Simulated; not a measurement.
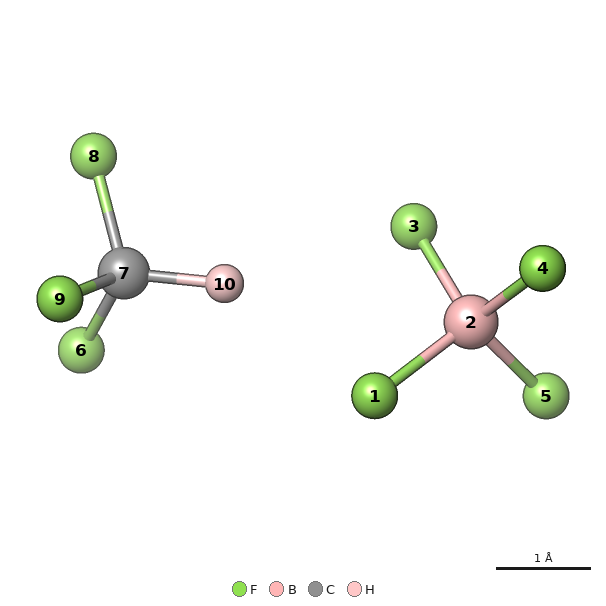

Orthographic view. Atoms fade into the background with distance from the viewer. Charge −1, singlet. Computed geometry: PBE0-D4/def2-TZVPD optimisation. No frequency run is at hand to confirm it as a minimum.

Write the connection table.

F1: B2
B2: F1, F3, F4, F5
F3: B2
F4: B2
F5: B2
F6: C7
C7: F6, F8, F9, H10
F8: C7
F9: C7
H10: C7

Timing: the PBE0-D4/def2-TZVPD relaxation behind this needed 2.9 min of wall time on one NVIDIA H100 GPU, with 2 threads (processor not recorded). Shared GPU; development build.
